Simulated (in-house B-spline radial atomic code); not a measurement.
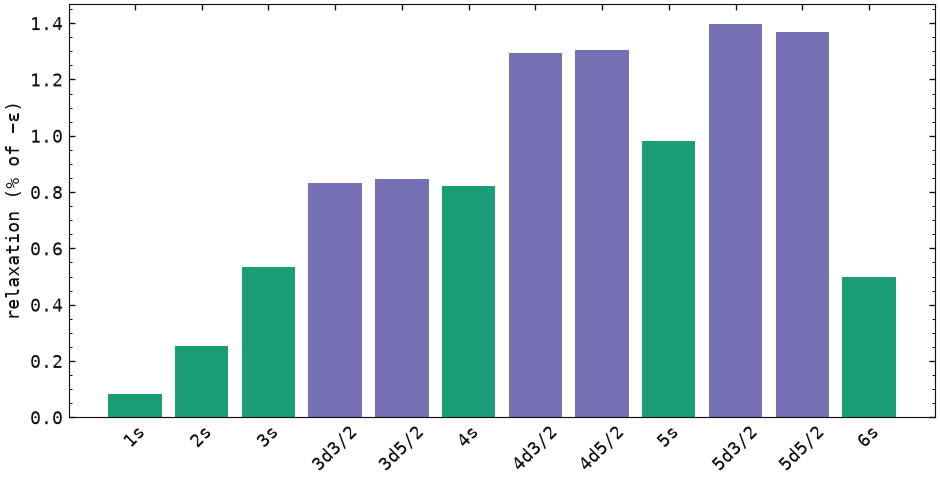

System: the americium ion Am⁷⁺, configuration [Xe] 4f14 5d10 5f3 6s2 6p5 (open shells shared over both j by 2j + 1). Level of theory: Dirac-Hartree-Fock, average of configuration, Fermi nucleus, basis-set limit. Computed with an in-house B-spline radial code. One electron is taken from each of the shells shown in turn, and the ion is relaxed; bars are coloured by l. The plot shows the relaxation energy, Koopmans' value −ε less the difference of self-consistent energies, as a share of −ε.

### Read the relaxation energies.

Among the shells shown the largest bar is that of 5d3/2. 1s: −ε = 126.0 keV, relaxed 125.9 keV, relaxation 104.7 eV (0.083 %); 2s: −ε = 24.10 keV, relaxed 24.04 keV, relaxation 61.4 eV (0.25 %); 3s: −ε = 6310 eV, relaxed 6277 eV, relaxation 33.6 eV (0.53 %); 3d3/2: −ε = 4255 eV, relaxed 4220 eV, relaxation 35.4 eV (0.83 %); 3d5/2: −ε = 4047 eV, relaxed 4012 eV, relaxation 34.2 eV (0.85 %); 4s: −ε = 1760 eV, relaxed 1745 eV, relaxation 14.4 eV (0.82 %); 4d3/2: −ε = 1013 eV, relaxed 1000 eV, relaxation 13.1 eV (1.3 %); 4d5/2: −ε = 961.5 eV, relaxed 948.9 eV, relaxation 12.6 eV (1.3 %).

Time and hardware: 13 timed runs behind this took 1.6 to 2.3 s of wall time each (median 1.7 s), on one thread (processor not recorded).
